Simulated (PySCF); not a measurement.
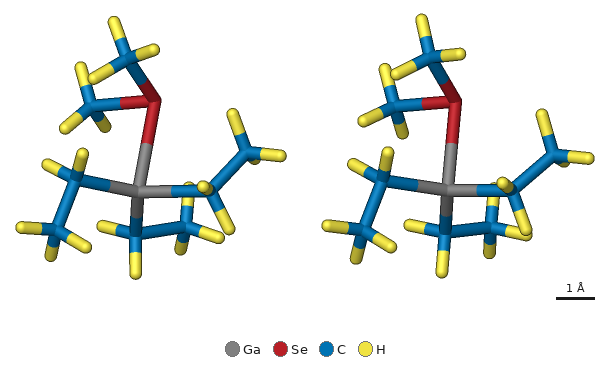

Two geometries of C8H21GaSe, drawn at one scale. One is the start of a relaxation, the other its converged end. Style: stick. Shown at a tilt.

Computed with PBE0-D3(BJ)/def2-SVP geometry optimisation, gas phase in PySCF 2.14.0, density-fitted response routines. 

Which one is relaxed?

The right one is the relaxed one. The start comes from GFN2-xTB. Its atoms were then displaced at random by about 0.03 Å. An H atom moves most after the best rigid fit: 0.32 Å. By element the largest moves are H 0.32 Å, C 0.14 Å, Se 0.13 Å, Ga 0.13 Å. Among the contacts that change: C–Ga 2.195 → 2.006 Å, Ga–Se 2.799 → 2.682 Å, C–H 1.011 → 1.103 Å, C–H 1.177 → 1.098 Å. Among the angles between lasting bonds that change: H–C–H 119.7° → 110.9°, C–C–H 106.4° → 113.2°, Se–C–H 113.6° → 106.8°. Over 11 geometry steps the energy falls by 1.320 eV. Cost: 4.9 min on 2 threads of AMD EPYC 9R45 96-Core Processor, with other jobs on the host.
